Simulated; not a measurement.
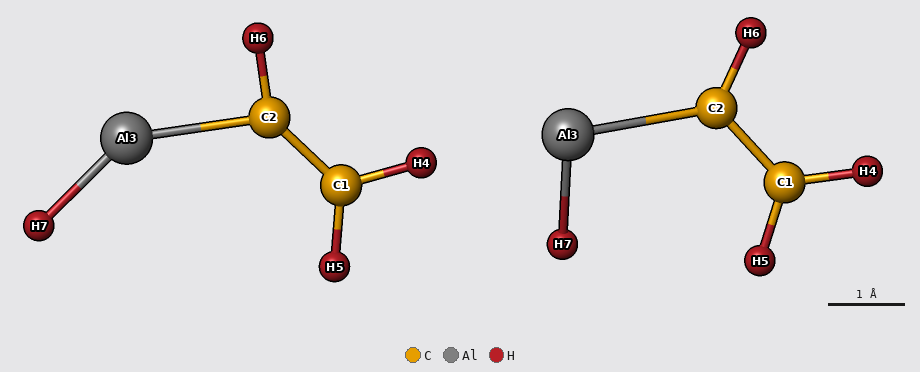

Two geometries of C2H4Al (charge −1), drawn at one scale. One is the start of a relaxation, the other its converged end. A ball-and-stick model, seen from a free direction.

The calculation used an electronic-structure code, RKS r2SCAN-D4/def2-SVP. (no spin polarisation; force threshold 0.02 eV/Å; at most 50 steps)

### Which geometry has the lower energy?

The right one is the relaxed one. The run was meant to prepare an end point of a later path (hydrogen shift) calculation, from a guessed geometry; whether the relaxed structure still is that end point isn't judged here. The largest move after the best rigid fit is that of H7, 0.93 Å. By element the largest moves are H 0.93 Å, Al 0.47 Å, C 0.22 Å. Among the contacts that change: C2–Al3 1.915 → 2.062 Å, Al3–H7 1.656 → 1.701 Å, C2–H6 1.090 → 1.110 Å, C1–C2 1.334 → 1.352 Å. Among the angles between lasting bonds that change: C2–Al3–H7 142.6° → 93.6°, Al3–C2–H6 89.7° → 120.9°, C1–C2–H6 142.4° → 113.5°. Among other motions, groups turn about C2–Al3 by about 25°. The energy falls by 45.7 kcal/mol in 11 accepted moves (13 points after the start). The largest force component goes from 2.4 to 0.011 eV/Å. The line search rejected the trial steps at points 9, 12 of the run, counted from 0. The run took 42 s on 1 thread of Intel(R) Xeon(R) Platinum 8488C (Sapphire Rapids) (shared host), peak memory 0.22 GiB.

Limits of the set-up: the basis has no diffuse functions, which an anion needs.
